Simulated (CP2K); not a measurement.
# CH5Ge (SMILES [CH2][GeH3]) at PM3

Aim: the energy change on altering one bond length of CH5Ge at PM3, from 2 runs. 

The results are computed with CP2K 2026.2.

1 further run of the same task is left out (set aside as unsound or not needed).

## (1) The system as given

CH5Ge: 7 atoms, total charge 0, spin state doublet. SMILES: `[CH2][GeH3]`. The coordinates come from a PBE0-D4/def2-TZVP relaxation.

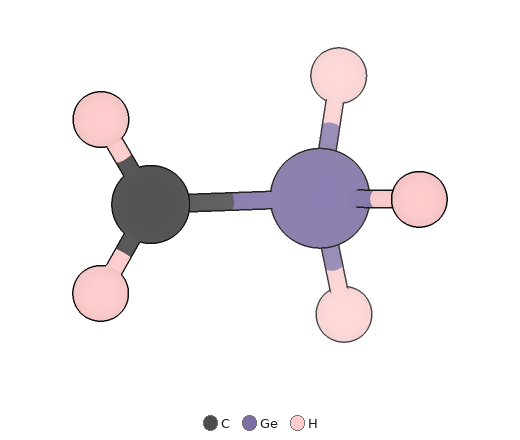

The structure, seen from a chosen angle (carbon dark grey, germanium purple, hydrogen pink).

## (2) Energy and gradient at PM3

Input file molecule.xyz:

```xyz
7

C     -0.235900    -1.139500     0.109200
Ge     0.174700     0.724600    -0.092900
H     -1.173800    -1.561300    -0.234100
H      0.439600    -1.826300     0.606600
H     -0.432200     1.260700    -1.400600
H     -0.409600     1.545200     1.075500
H      1.698500     0.928700    -0.109300
```

Input file qs.inp:

```
&GLOBAL
  PROJECT qs
  RUN_TYPE ENERGY_FORCE
  PRINT_LEVEL MEDIUM
&END GLOBAL

&FORCE_EVAL
  METHOD QS
  &DFT
    MULTIPLICITY 2
    UKS T
    &QS
      METHOD PM3
      EPS_DEFAULT 1.0E-10
      &SE
        &COULOMB
          CUTOFF [angstrom] 50
          RC_RANGE [angstrom] 0
        &END COULOMB
        &EXCHANGE
          CUTOFF [angstrom] 50
          RC_RANGE [angstrom] 0
        &END EXCHANGE
      &END SE
    &END QS
    &POISSON
      PERIODIC NONE
      POISSON_SOLVER ANALYTIC
    &END POISSON
    &SCF
      SCF_GUESS ATOMIC
      EPS_SCF 1.0E-06
      MAX_SCF 80
      ADDED_MOS 2
      &DIAGONALIZATION
        ALGORITHM STANDARD
      &END DIAGONALIZATION
      &MIXING
        METHOD DIRECT_P_MIXING
        ALPHA 0.4
      &END MIXING
    &END SCF
    &PRINT
      &MOMENTS
        PERIODIC F
        REFERENCE COM
        MAX_MOMENT 1
      &END MOMENTS
      &MO ON
        ENERGIES T
        OCCUPATION_NUMBERS T
        NDIGITS 6
        &EACH
          QS_SCF 0
        &END EACH
        ADD_LAST NUMERIC
      &END MO
      &HIRSHFELD OFF
      &END HIRSHFELD
    &END PRINT
  &END DFT
  &SUBSYS
    &CELL
      ABC 14.9 15.4 14.5
      PERIODIC NONE
    &END CELL
    &TOPOLOGY
      COORD_FILE_NAME molecule.xyz
      COORD_FILE_FORMAT XYZ
      &CENTER_COORDINATES
      &END CENTER_COORDINATES
    &END TOPOLOGY
  &END SUBSYS
  &PRINT
    &FORCES ON
    &END FORCES
  &END PRINT
&END FORCE_EVAL
```

Launch:

```console
$ OMP_NUM_THREADS=1 cp2k.psmp -i qs.inp > qs.out 2>&1
```

The log of the run:

```text
CP2K| version string:                                       CP2K version 2026.2
[...]
 GLOBAL| Method name                                                        CP2K
[...]
 GLOBAL| Run type                                                   ENERGY_FORCE
[...]
                             - Atoms:                                          7
[...]
                             - Spherical basis functions:                     13
[...]
 Number of electrons:                                                          7
[...]
     1 P_Mix/Diag. 0.40E+00    0.0     0.40951269        -7.3168667958 -7.32E+00
[...]
    24 DIIS/Diag.  0.18E-06    0.0     0.00000089       -10.3220164219 -6.64E-12
  *** SCF run converged in    24 steps ***
  Core-core repulsion energy [eV]:                            383.25205458792146
  Core Hamiltonian energy [eV]:                              -403.22118533520813
  Two-electron integral energy [eV]:                         -521.81444056634530
  Electronic energy [eV]:                                    -664.12840561838084
  Total energy [eV]:                                         -280.87635103045932
  Atomic reference energy [eV]:                               283.20048270862867
  Heat of formation [kcal/mol]:                                53.59575397843794
[...]
 SE_DIPOLE| Moment [Debye]          0.00886783      -0.13842311      -0.04385405
 SE_DIPOLE| Derivative [a.u.]       0.00000000       0.00000000       0.00000000
 ENERGY| Total FORCE_EVAL ( QS ) energy [hartree]            -10.322016421918486
 FORCES| Atomic forces [hartree/bohr]
 FORCES|   Atom     x               y               z               |f|
 FORCES|      1  1.50785384E-04  5.37150652E-03  1.09445586E-03   5.48394494E-03
 FORCES|      2 -8.57186444E-04 -4.71424950E-03  2.30009791E-04   4.79706384E-03
 FORCES|      3  5.10042709E-03  3.37313322E-03  1.22805091E-03   6.23702600E-03
 FORCES|      4 -2.90358895E-03  4.70889885E-03 -2.94678800E-03   6.26802335E-03
 FORCES|      5  3.64647765E-03 -2.66690480E-03  7.22879414E-03   8.52435600E-03
 FORCES|      6  3.26624807E-03 -5.46846312E-03 -6.71336481E-03   9.25428184E-03
 FORCES|      7 -8.40316281E-03 -6.03921169E-04 -1.21157897E-04   8.42570740E-03
 FORCES| Sum    -9.71445147E-17 -9.71445147E-17 -1.73472348E-17
 FORCES| Total atomic force                                       1.38473969E-16
[...]
```

Wall time 0.22 s (1 thread of Arm Neoverse V2, shared host).

## (3) The distorted shape, same level

Input file molecule.xyz:

```xyz
7

C     -0.388235    -1.159904     0.110840
Ge     0.022365     0.704196    -0.091260
H     -1.326135    -1.581704    -0.232460
H      0.287265    -1.846704     0.608240
H     -0.584535     1.240296    -1.398960
H     -0.561935     1.524796     1.077140
H      1.698500     0.928700    -0.109300
```

Input file run.inp:

```
&FORCE_EVAL
  METHOD Quickstep
  &DFT
    CHARGE 0
    MULTIPLICITY 2
    SPIN_POLARIZED T
    # Quickstep
    &QS
      METHOD PM3
      EPS_DEFAULT 1.0E-10
      &SE
        &COULOMB
          CUTOFF [angstrom] 50
          RC_RANGE [angstrom] 0
        &END COULOMB
        &EXCHANGE
          CUTOFF [angstrom] 50
          RC_RANGE [angstrom] 0
        &END EXCHANGE
      &END SE
    &END QS
    # isolated system
    &POISSON
      PERIODIC NONE
      POISSON_SOLVER ANALYTIC
    &END POISSON
    &SCF
      SCF_GUESS ATOMIC
      EPS_SCF 1.0E-06
      MAX_SCF 80
      ADDED_MOS 2
      &DIAGONALIZATION
        ALGORITHM STANDARD
      &END DIAGONALIZATION
      &MIXING
        METHOD DIRECT_P_MIXING
        ALPHA 0.4
      &END MIXING
    &END SCF
    &PRINT
      &MOMENTS
        PERIODIC F
        REFERENCE COM
        MAX_MOMENT 1
      &END MOMENTS
      &MO ON
        ENERGIES T
        OCCUPATION_NUMBERS T
        NDIGITS 6
        &EACH
          QS_SCF 0
        &END EACH
        ADD_LAST NUMERIC
      &END MO
      &HIRSHFELD OFF
      &END HIRSHFELD
    &END PRINT
  &END DFT
  # structure
  &SUBSYS
    # box in angstrom
    &CELL
      ABC [angstrom] 15 15.4 14.5
      PERIODIC NONE
    &END CELL
    &TOPOLOGY
      COORD_FILE_NAME molecule.xyz
      COORD_FILE_FORMAT XYZ
      &CENTER_COORDINATES
      &END CENTER_COORDINATES
    &END TOPOLOGY
  &END SUBSYS
  &PRINT
    &FORCES ON
    &END FORCES
  &END PRINT
&END FORCE_EVAL

&GLOBAL
  PROJECT run
  RUN_TYPE ENERGY_FORCE
  PRINT_LEVEL MEDIUM
&END GLOBAL
```

Launch:

```console
$ OMP_NUM_THREADS=1 cp2k.psmp run.inp > run.out
```

The log of the run:

```text
CP2K| version string:                                       CP2K version 2026.2
[...]
 GLOBAL| Method name                                                        CP2K
[...]
 GLOBAL| Run type                                                   ENERGY_FORCE
[...]
                             - Atoms:                                          7
[...]
                             - Spherical basis functions:                     13
[...]
 Number of electrons:                                                          7
[...]
     1 P_Mix/Diag. 0.40E+00    0.0     0.41816941        -7.3364649813 -7.34E+00
[...]
    33 DIIS/Diag.  0.29E-06    0.0     0.00000077       -10.3137373119 -2.22E-12
  *** SCF run converged in    33 steps ***
  Core-core repulsion energy [eV]:                            380.39484911545094
  Core Hamiltonian energy [eV]:                              -402.94317579945823
  Two-electron integral energy [eV]:                         -516.20547660970897
  Electronic energy [eV]:                                    -661.04591410431260
  Total energy [eV]:                                         -280.65106498886178
  Atomic reference energy [eV]:                               283.20048270862867
  Heat of formation [kcal/mol]:                                58.79097392817380
[...]
 SE_DIPOLE| Moment [Debye]         -0.12310600      -0.14524655      -0.03996542
 SE_DIPOLE| Derivative [a.u.]       0.00000000       0.00000000       0.00000000
 ENERGY| Total FORCE_EVAL ( QS ) energy [hartree]            -10.313737311866806
 FORCES| Atomic forces [hartree/bohr]
 FORCES|   Atom     x               y               z               |f|
 FORCES|      1  1.69864658E-03  6.79352814E-03  1.00036375E-03   7.07376508E-03
 FORCES|      2  3.35134812E-02 -4.85283842E-04 -1.06898112E-04   3.35171650E-02
 FORCES|      3  5.09661648E-03  3.41932388E-03  1.21373625E-03   6.25623138E-03
 FORCES|      4 -3.08274829E-03  4.48622085E-03 -2.91313100E-03   6.17380327E-03
 FORCES|      5  5.00842535E-03 -2.72506635E-03  7.79266522E-03   9.65587605E-03
 FORCES|      6  4.69516741E-03 -5.69083254E-03 -7.30365398E-03   1.03814032E-02
 FORCES|      7 -4.69295887E-02 -5.79789015E-03  3.16917876E-04   4.72874430E-02
 FORCES| Sum     8.32667268E-17 -1.38777878E-16 -5.37764278E-17
 FORCES| Total atomic force                                       1.70541935E-16
[...]
```

Run time: 0.24 s. Hardware: 1 thread of Arm Neoverse V2, shared host.

## (4) Results

Level: PM3.

```
                                                          quantity          value
                                         first shape: total energy   -10.32202 Eh
                                        first shape: dipole moment         0.15 D
                   first shape: HOMO energy (highest over α and β)       -9.80 eV
                    first shape: LUMO energy (lowest over α and β)       -0.12 eV
                                    first shape: heat of formation  53.6 kcal/mol
                             first shape: largest force on an atom     0.476 eV/Å
                                     distorted shape: total energy   -10.31374 Eh
                                    distorted shape: dipole moment         0.19 D
               distorted shape: HOMO energy (highest over α and β)       -9.79 eV
                distorted shape: LUMO energy (lowest over α and β)       -0.13 eV
        distorted shape: heat of formation at this unrelaxed shape  58.8 kcal/mol
                         distorted shape: largest force on an atom     2.432 eV/Å
energy change with the Ge2–H7 bond stretched from 1.537 to 1.691 Å       0.225 eV
```

With the Ge2–H7 bond stretched from 1.537 to 1.691 Å the energy rises by 0.23 eV (5.2 kcal/mol). The first shape isn't relaxed at this level, so the change isn't measured from a minimum. The largest force (first shape) is 0.48 eV/Å: the shape isn't a stationary point for this species at this level.
